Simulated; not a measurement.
## Run report: SiNH$_{6}$, molecular dynamics (part 3 of 4)

Continued. System: SiNH$_{6}$, multiplicity 2. Method: UKS PBE-D4/def2-SVP. It belongs to a series of runs on one base structure; here: dynamics from the start.

Geometry of the input (Å):
```
H  -0.4353  -0.1794  -0.3269
N  -0.9963  -0.6603  -1.4428
Si 0.4986  0.4705  1.1606
H  -0.7414  0.0380  -2.1357
H  -0.4317  -1.4831  -1.6365
H  -0.4923  1.1449  1.9802
H  1.5057  1.3682  0.6086
H  1.0926  -0.6988  1.7925
```

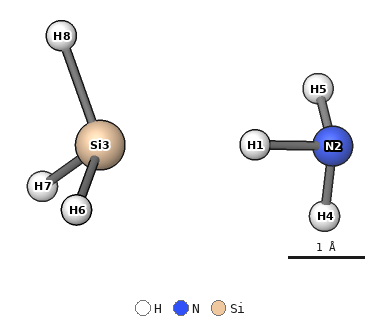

The geometry at step 55 of the log (ball-and-stick view, seen at a tilt; atoms are numbered from 1 in the order of the input).

Trajectory as extended XYZ, continued:
```
8
Properties=species:S:1:pos:R:3:forces:R:3 step=14 time_fs=7.0 energy=-9452.99512 temperature=325.9
H    -0.5892   -0.3092   -0.6426    2.3044   2.2697   5.7660
N    -0.9810   -0.6508   -1.4056   -2.0253  -2.2361  -6.1580
Si    0.4940    0.4645    1.1469    0.2676   0.3773   0.7976
H    -0.7647    0.1134   -2.0953   -0.1627  -0.7913   0.1639
H    -0.3494   -1.4525   -1.6470   -0.4288   0.5591  -0.1379
H    -0.5404    1.2088    2.0471    0.6059  -0.3337  -0.4700
H     1.5773    1.4150    0.5780   -0.4121  -0.4126   0.3678
H     1.0810   -0.7515    1.9048   -0.1489   0.5676  -0.3294
8
Properties=species:S:1:pos:R:3:forces:R:3 step=17 time_fs=8.5 energy=-9453.03231 temperature=372.1
H    -0.6064   -0.3133   -0.6263    2.0609   2.1468   5.5862
N    -0.9793   -0.6506   -1.4041   -2.3980  -2.1594  -5.3823
Si    0.4927    0.4642    1.1445    0.5116   0.1329   0.9000
H    -0.7666    0.0899   -2.0816   -0.0704   0.0904  -0.3767
H    -0.3436   -1.4126   -1.6599    0.0889  -0.2797  -0.1938
H    -0.5253    1.2103    2.0442    0.4908  -0.2660  -0.4004
H     1.5843    1.4156    0.5858   -0.4344  -0.4386   0.3593
H     1.0843   -0.7606    1.9298   -0.2495   0.7734  -0.4924
8
Properties=species:S:1:pos:R:3:forces:R:3 step=20 time_fs=10.0 energy=-9453.36113 temperature=791.4
H    -0.5827   -0.2750   -0.4993   -0.4093  -0.2409  -0.2349
N    -0.9811   -0.6535   -1.4103   -0.7320  -0.0100   0.9130
Si    0.4918    0.4640    1.1428    0.6388  -0.1495   0.7641
H    -0.7697    0.0687   -2.0758    0.1314   1.0640  -0.8222
H    -0.3356   -1.3786   -1.6768    0.7195  -0.9947  -0.1576
H    -0.5000    1.2063    2.0329    0.2315  -0.0946  -0.2044
H     1.5821    1.4070    0.6012   -0.3210  -0.3447   0.2730
H     1.0823   -0.7534    1.9443   -0.2589   0.7704  -0.5311
8
Properties=species:S:1:pos:R:3:forces:R:3 step=23 time_fs=11.5 energy=-9453.17560 temperature=559.5
H    -0.5640   -0.2385   -0.3697   -0.8047  -0.8299  -2.0045
N    -0.9842   -0.6567   -1.4158   -0.0993   0.4564   2.3221
Si    0.4914    0.4637    1.1417    0.5207  -0.4744   0.3524
H    -0.7705    0.0687   -2.0865    0.1254   1.0849  -0.5176
H    -0.3134   -1.3645   -1.6968    0.6383  -0.8056   0.0898
H    -0.4698    1.2004    2.0173   -0.1183   0.1538   0.0847
H     1.5732    1.3911    0.6223   -0.0860  -0.1458   0.1106
H     1.0749   -0.7300    1.9476   -0.1761   0.5606  -0.4375
8
Properties=species:S:1:pos:R:3:forces:R:3 step=26 time_fs=13.0 energy=-9452.99663 temperature=328.4
H    -0.5617   -0.2189   -0.2805   -0.5111  -0.7049  -1.9615
N    -0.9874   -0.6591   -1.4180    0.6863   0.4516   1.2343
Si    0.4913    0.4631    1.1408    0.1890  -0.6665  -0.1209
H    -0.7688    0.0906   -2.1074   -0.0743   0.2391   0.3440
H    -0.2785   -1.3666   -1.7146   -0.0663   0.0109   0.4337
H    -0.4421    1.1978    2.0035   -0.4472   0.4012   0.3716
H     1.5625    1.3722    0.6458    0.2241   0.1183  -0.0998
H     1.0639   -0.6948    1.9418   -0.0005   0.1503  -0.2015
8
Properties=species:S:1:pos:R:3:forces:R:3 step=29 time_fs=14.5 energy=-9452.85044 temperature=140.9
H    -0.5705   -0.2145   -0.2335   -0.2864  -0.5620  -1.7818
N    -0.9895   -0.6609   -1.4182    1.3248   0.4928   0.2438
Si    0.4915    0.4619    1.1398   -0.2616  -0.5316  -0.4652
H    -0.7687    0.1179   -2.1213   -0.2320  -0.5225   1.0009
H    -0.2448   -1.3689   -1.7233   -0.6671   0.6385   0.6488
H    -0.4238    1.2037    1.9975   -0.6053   0.5184   0.5032
H     1.5567    1.3557    0.6671    0.4944   0.3519  -0.2881
H     1.0530   -0.6565    1.9317    0.2331  -0.3855   0.1384
8
Properties=species:S:1:pos:R:3:forces:R:3 step=32 time_fs=16.0 energy=-9452.81606 temperature=97.2
H    -0.5859   -0.2223   -0.2253   -0.2534  -0.5312  -1.8092
N    -0.9896   -0.6620   -1.4179    1.4784   0.5840   0.1356
Si    0.4914    0.4604    1.1385   -0.6582  -0.0709  -0.5757
H    -0.7733    0.1348   -2.1144   -0.2593  -0.7415   1.1356
H    -0.2248   -1.3583   -1.7185   -0.8047   0.7470   0.6489
H    -0.4180    1.2203    2.0019   -0.5119   0.4225   0.3919
H     1.5612    1.3466    0.6824    0.5807   0.4351  -0.3751
H     1.0470   -0.6265    1.9246    0.4283  -0.8450   0.4481
8
Properties=species:S:1:pos:R:3:forces:R:3 step=35 time_fs=17.5 energy=-9452.95875 temperature=280.5
H    -0.6070   -0.2418   -0.2563   -0.4200  -0.6152  -2.0415
N    -0.9875   -0.6621   -1.4173    1.0856   0.6602   0.9266
Si    0.4908    0.4588    1.1368   -0.7302   0.4674  -0.3628
H    -0.7833    0.1367   -2.0840   -0.1646  -0.3460   0.7341
H    -0.2212   -1.3324   -1.6999   -0.4128   0.3250   0.4300
H    -0.4231    1.2458    2.0145   -0.2415   0.1613   0.1058
H     1.5778    1.3466    0.6898    0.4249   0.3199  -0.3325
H     1.0500   -0.6141    1.9268    0.4585  -0.9726   0.5403
8
Properties=species:S:1:pos:R:3:forces:R:3 step=38 time_fs=19.0 energy=-9453.21066 temperature=603.9
H    -0.6373   -0.2746   -0.3312   -0.6957  -0.6940  -2.1011
N    -0.9838   -0.6612   -1.4152    0.2416   0.5531   2.0590
Si    0.4897    0.4575    1.1348   -0.3695   0.8192   0.1579
H    -0.7968    0.1320   -2.0385    0.0044   0.5238  -0.0848
H    -0.2258   -1.3002   -1.6725    0.3684  -0.4493   0.0269
H    -0.4333    1.2747    2.0293    0.0546  -0.1356  -0.2027
H     1.6032    1.3532    0.6902    0.1123   0.0784  -0.2042
H     1.0626   -0.6220    1.9402    0.2840  -0.6955   0.3490
8
Properties=species:S:1:pos:R:3:forces:R:3 step=40 time_fs=20.0 energy=-9453.37010 temperature=805.9
H    -0.6654   -0.3045   -0.4058   -0.6887  -0.4713  -1.2486
N    -0.9811   -0.6601   -1.4122   -0.4056   0.1796   1.9235
Si    0.4888    0.4570    1.1335    0.0031   0.9025   0.5613
H    -0.8059    0.1338   -2.0080    0.0907   1.0284  -0.6251
H    -0.2256   -1.2829   -1.6533    0.8004  -0.8725  -0.2670
H    -0.4398    1.2928    2.0372    0.2113  -0.2980  -0.3606
H     1.6220    1.3589    0.6879   -0.1109  -0.0928  -0.1085
H     1.0746   -0.6360    1.9536    0.0997  -0.3759   0.1250
8
Properties=species:S:1:pos:R:3:forces:R:3 step=43 time_fs=21.5 energy=-9453.24210 temperature=635.2
H    -0.7179   -0.3548   -0.5305    0.4015   1.1207   3.8176
N    -0.9776   -0.6585   -1.4058   -1.4889  -1.4014  -2.7118
Si    0.4874    0.4569    1.1320    0.5003   0.8197   1.0006
H    -0.8181    0.1549   -1.9740    0.0807   0.9237  -0.8761
H    -0.2111   -1.2727   -1.6298    0.7200  -0.8280  -0.5276
H    -0.4455    1.3142    2.0423    0.3535  -0.4495  -0.4908
H     1.6476    1.3653    0.6826   -0.3880  -0.2996   0.0069
H     1.0938   -0.6627    1.9751   -0.1791   0.1145  -0.2187
8
Properties=species:S:1:pos:R:3:forces:R:3 step=46 time_fs=23.0 energy=-9452.89754 temperature=209.3
H    -0.7615   -0.3808   -0.5720    1.2103   2.3390   7.9260
N    -0.9763   -0.6590   -1.4038   -1.4857  -2.3833  -7.3832
Si    0.4865    0.4573    1.1312    0.8334   0.5887   1.1599
H    -0.8285    0.1944   -1.9577    0.0217  -0.0511  -0.3996
H    -0.1822   -1.2790   -1.6172   -0.0252  -0.0852  -0.4245
H    -0.4439    1.3261    2.0370    0.3741  -0.4761  -0.4855
H     1.6650    1.3655    0.6775   -0.5458  -0.4085   0.0706
H     1.1092   -0.6871    1.9921   -0.3828   0.4765  -0.4637
8
Properties=species:S:1:pos:R:3:forces:R:3 step=49 time_fs=24.5 energy=-9453.37392 temperature=803.5
H    -0.7838   -0.3634   -0.4647   -0.1842   0.2133   1.4597
N    -0.9771   -0.6628   -1.4117    0.4687  -0.1019  -1.7102
Si    0.4861    0.4582    1.1313    0.9981   0.2810   1.0796
H    -0.8384    0.2331   -1.9498    0.0719  -0.8762   0.1666
H    -0.1535   -1.2874   -1.6133   -0.5877   0.6071  -0.1557
H    -0.4343    1.3280    2.0215    0.2755  -0.3740  -0.3476
H     1.6710    1.3570    0.6737   -0.5618  -0.4063   0.0751
H     1.1167   -0.7016    1.9994   -0.4805   0.6570  -0.5674
8
Properties=species:S:1:pos:R:3:forces:R:3 step=52 time_fs=26.0 energy=-9453.25549 temperature=661.1
H    -0.8074   -0.3386   -0.3188   -0.3676  -0.7718  -2.1985
N    -0.9773   -0.6669   -1.4227    0.8039   0.9696   1.6798
Si    0.4866    0.4594    1.1322    0.8878  -0.1211   0.7557
H    -0.8466    0.2540   -1.9390    0.1655  -1.0940   0.3859
H    -0.1366   -1.2834   -1.6131   -0.6523   0.8244   0.0125
H    -0.4190    1.3221    1.9987    0.0745  -0.1573  -0.0996
H     1.6650    1.3400    0.6714   -0.4372  -0.2990   0.0014
H     1.1139   -0.7022    1.9947   -0.4746   0.6492  -0.5370
8
Properties=species:S:1:pos:R:3:forces:R:3 step=55 time_fs=27.5 energy=-9453.01153 temperature=348.4
H    -0.8382   -0.3290   -0.2155    0.0100  -0.7925  -2.8127
N    -0.9764   -0.6696   -1.4314    0.1794   0.9392   2.5726
Si    0.4877    0.4604    1.1337    0.5457  -0.5112   0.3050
H    -0.8512    0.2523   -1.9204    0.2388  -0.6581   0.2139
H    -0.1330   -1.2626   -1.6128   -0.2435   0.5467   0.0282
H    -0.4022    1.3128    1.9738   -0.1896   0.1302   0.2050
H     1.6498    1.3167    0.6691   -0.1788  -0.0962  -0.1436
H     1.1010   -0.6892    1.9786   -0.3621   0.4418  -0.3684
8
Properties=species:S:1:pos:R:3:forces:R:3 step=58 time_fs=29.0 energy=-9452.89130 temperature=193.4
H    -0.8690   -0.3364   -0.1721    0.2513  -0.7132  -2.8867
N    -0.9753   -0.6709   -1.4361   -0.6544   0.5566   3.1391
Si    0.4892    0.4610    1.1355    0.1124  -0.6651  -0.1257
H    -0.8508    0.2372   -1.8977    0.2747   0.2477  -0.1854
H    -0.1342   -1.2304   -1.6120    0.4280  -0.0046  -0.0254
H    -0.3894    1.3063    1.9533   -0.4289   0.3829   0.4550
H     1.6310    1.2914    0.6636    0.1635   0.1629  -0.3117
H     1.0806   -0.6670    1.9548   -0.1466   0.0328  -0.0593
8
Properties=species:S:1:pos:R:3:forces:R:3 step=61 time_fs=30.5 energy=-9452.92489 temperature=238.1
H    -0.8948   -0.3593   -0.1912    0.2356  -0.7356  -3.0562
N    -0.9751   -0.6713   -1.4360   -1.0419   0.2296   3.5494
Si    0.4908    0.4612    1.1371   -0.2987  -0.4097  -0.4269
H    -0.8446    0.2272   -1.8787    0.2356   0.9394  -0.4622
H    -0.1266   -1.1980   -1.6117    0.8013  -0.3760  -0.0337
H    -0.3857    1.3078    1.9422   -0.5179   0.4696   0.5262
H     1.6155    1.2695    0.6515    0.4597   0.3819  -0.4288
H     1.0571   -0.6442    1.9299    0.1262  -0.4992   0.3323
8
Properties=species:S:1:pos:R:3:forces:R:3 step=63 time_fs=31.5 energy=-9453.09370 temperature=455.2
H    -0.9091   -0.3833   -0.2401    0.1027  -0.7604  -3.0342
N    -0.9758   -0.6714   -1.4329   -0.7560   0.2382   3.3485
Si    0.4917    0.4611    1.1380   -0.4771  -0.0354  -0.5011
H    -0.8376    0.2308   -1.8712    0.1364   0.8683  -0.4061
H    -0.1126   -1.1803   -1.6118    0.6139  -0.3491   0.0193
H    -0.3892    1.3143    1.9411   -0.4569   0.4046   0.4521
H     1.6103    1.2592    0.6385    0.5518   0.4475  -0.4406
H     1.0425   -0.6343    1.9167    0.2852  -0.8136   0.5619
8
Properties=species:S:1:pos:R:3:forces:R:3 step=66 time_fs=33.0 energy=-9453.46294 temperature=921.8
H    -0.9294   -0.4326   -0.3652   -0.1261  -0.4300  -1.2330
N    -0.9777   -0.6711   -1.4242    0.2731   0.3099   0.9737
Si    0.4929    0.4610    1.1391   -0.5273   0.5498  -0.4034
H    -0.8252    0.2499   -1.8665   -0.1102   0.0737  -0.0463
H    -0.0822   -1.1595   -1.6115   -0.1513  -0.0571   0.1243
H    -0.4023    1.3308    1.9470   -0.2156   0.1724   0.2185
H     1.6123    1.2516    0.6112    0.4699   0.3820  -0.3390
H     1.0260   -0.6345    1.9073    0.3874  -1.0006   0.7053
8
Properties=species:S:1:pos:R:3:forces:R:3 step=69 time_fs=34.5 energy=-9453.19022 temperature=570.4
H    -0.9519   -0.4890   -0.5069   -0.1712   1.0241   6.2085
N    -0.9793   -0.6705   -1.4147    1.1581  -0.5968  -6.8929
Si    0.4936    0.4613    1.1399   -0.3756   0.8006  -0.1510
H    -0.8151    0.2706   -1.8627   -0.3564  -0.7053   0.3100
H    -0.0548   -1.1400   -1.6086   -0.8215   0.1390   0.1664
H    -0.4198    1.3510    1.9575    0.0976  -0.1021  -0.0428
H     1.6240    1.2520    0.5768    0.1823   0.1658  -0.1326
H     1.0175   -0.6554    1.9126    0.2867  -0.7253   0.5344
8
Properties=species:S:1:pos:R:3:forces:R:3 step=72 time_fs=36.0 energy=-9453.05537 temperature=405.7
H    -0.9786   -0.5255   -0.5226   -0.3677   1.1905   7.9730
N    -0.9790   -0.6708   -1.4153    1.4328  -0.5978  -8.7589
Si    0.4941    0.4622    1.1406   -0.1033   0.6834   0.1408
H    -0.8124    0.2774   -1.8527   -0.4438  -0.7578   0.4386
H    -0.0440   -1.1181   -1.6023   -0.8034   0.0330   0.1520
H    -0.4354    1.3690    1.9673    0.3622  -0.3086  -0.2305
H     1.6396    1.2560    0.5396   -0.1546  -0.0840   0.1056
H     1.0151   -0.6915    1.9291    0.0778  -0.1588   0.1794
8
Properties=species:S:1:pos:R:3:forces:R:3 step=75 time_fs=37.5 energy=-9453.52004 temperature=991.1
H    -1.0121   -0.5386   -0.3859   -0.0892   0.0130  -0.4866
N    -0.9768   -0.6718   -1.4280    0.3610   0.1905  -0.0554
Si    0.4944    0.4636    1.1413    0.1297   0.3659   0.3467
H    -0.8190    0.2692   -1.8337   -0.3336   0.0206   0.2547
H    -0.0493   -1.0959   -1.5926   -0.0602  -0.3205   0.1126
H    -0.4433    1.3806    1.9722    0.5154  -0.3983  -0.3078
H     1.6519    1.2582    0.5046   -0.4141  -0.2754   0.2996
H     1.0143   -0.7310    1.9495   -0.1091   0.4042  -0.1637
8
Properties=species:S:1:pos:R:3:forces:R:3 step=78 time_fs=39.0 energy=-9453.13666 temperature=509.8
H    -1.0473   -0.5495   -0.2488    0.4142  -0.1345  -3.4836
N    -0.9740   -0.6727   -1.4416   -0.9635  -0.2191   3.3203
Si    0.4949    0.4653    1.1423    0.1927  -0.0458   0.3934
H    -0.8327    0.2618   -1.8094   -0.1579   0.9647  -0.0320
H    -0.0557   -1.0805   -1.5806    0.7318  -0.6182   0.0784
H    -0.4403    1.3839    1.9707    0.5377  -0.3653  -0.2802
H     1.6556    1.2546    0.4759   -0.5406  -0.3714   0.3990
H     1.0113   -0.7621    1.9665   -0.2143   0.7896  -0.3952
8
Properties=species:S:1:pos:R:3:forces:R:3 step=81 time_fs=40.5 energy=-9452.85784 temperature=152.3
H    -1.0740   -0.5631   -0.1830    0.6704  -0.0535  -3.9005
N    -0.9725   -0.6739   -1.4504   -1.2110  -0.4254   3.8061
Si    0.4955    0.4669    1.1437    0.1885  -0.4318   0.3245
H    -0.8498    0.2737   -1.7854   -0.0418   1.0133  -0.0589
H    -0.0478   -1.0776   -1.5668    0.7188  -0.4722   0.0808
H    -0.4260    1.3794    1.9634    0.4196  -0.2177  -0.1578
H     1.6479    1.2433    0.4557   -0.5085  -0.3578   0.3985
H     1.0039   -0.7766    1.9753   -0.2361   0.9451  -0.4928
8
Properties=species:S:1:pos:R:3:forces:R:3 step=84 time_fs=42.0 energy=-9452.96261 temperature=286.1
H    -1.0867   -0.5780   -0.2006    0.6356  -0.0788  -3.8543
N    -0.9729   -0.6757   -1.4533   -0.5053   0.0295   3.5457
Si    0.4962    0.4682    1.1452    0.2151  -0.6944   0.1864
H    -0.8680    0.3056   -1.7622    0.0204   0.0498   0.1525
H    -0.0257   -1.0843   -1.5513   -0.0454   0.0437   0.0777
H    -0.4028    1.3704    1.9527    0.1740   0.0232   0.0419
H     1.6295    1.2244    0.4438   -0.3098  -0.2330   0.3042
H     0.9915   -0.7711    1.9736   -0.1846   0.8600  -0.4542
8
Properties=species:S:1:pos:R:3:forces:R:3 step=87 time_fs=43.5 energy=-9453.32602 temperature=750.8
H    -1.0862   -0.5947   -0.3001    0.2956  -0.1806  -2.9526
N    -0.9740   -0.6775   -1.4508    0.3505   0.6024   2.6116
Si    0.4972    0.4691    1.1469    0.1863  -0.7735   0.0048
H    -0.8857    0.3387   -1.7359    0.0857  -0.9440   0.2397
H    -0.0044   -1.0902   -1.5342   -0.7578   0.4843  -0.0202
H    -0.3760    1.3620    1.9430   -0.1275   0.3023   0.2686
H     1.6046    1.2006    0.4384    0.0253  -0.0192   0.1194
H     0.9752   -0.7474    1.9624   -0.0581   0.5282  -0.2713
8
Properties=species:S:1:pos:R:3:forces:R:3 step=89 time_fs=44.5 energy=-9453.51072 temperature=979.7
H    -1.0819   -0.6079   -0.4024   -0.1933  -0.1738  -0.4531
N    -0.9745   -0.6782   -1.4468    0.8971   0.7481   0.3282
Si    0.4978    0.4693    1.1481    0.0437  -0.6972  -0.1381
H    -0.8966    0.3508   -1.7157    0.1301  -1.2518   0.1337
H     0.0017   -1.0890   -1.5230   -0.9326   0.5934  -0.1526
H    -0.3593    1.3596    1.9394   -0.2946   0.4581   0.3892
H     1.5879    1.1842    0.4365    0.2802   0.1435  -0.0392
H     0.9635   -0.7249    1.9515    0.0695   0.1798  -0.0681
8
Properties=species:S:1:pos:R:3:forces:R:3 step=92 time_fs=46.0 energy=-9453.03206 temperature=375.5
H    -1.0818   -0.6301   -0.5453   -1.5313   0.0296   8.0658
N    -0.9739   -0.6783   -1.4417    1.8130   0.4001  -7.6352
Si    0.4989    0.4691    1.1497   -0.3703  -0.3488  -0.3656
H    -0.9104    0.3470   -1.6836    0.1882  -0.9758  -0.2023
H    -0.0053   -1.0768   -1.5093   -0.6007   0.4408  -0.3709
H    -0.3396    1.3645    1.9412   -0.3969   0.5565   0.4502
H     1.5685    1.1627    0.4324    0.5968   0.3446  -0.2594
H     0.9476   -0.6892    1.9346    0.3013  -0.4470   0.3175
```

Timing: the PBE-D4/def2-SVP dynamics run behind this (8 atoms in its input) took 3.8 min (wall time) on one thread of Intel Xeon Platinum 8488C (Sapphire Rapids). Command: `dft run input.yaml --threads 1 --pin off --max-ram 2048MiB --backend cpu --events-out ev --progress --plain --runs-dir out`. The host was shared with other jobs. The program was a development build.
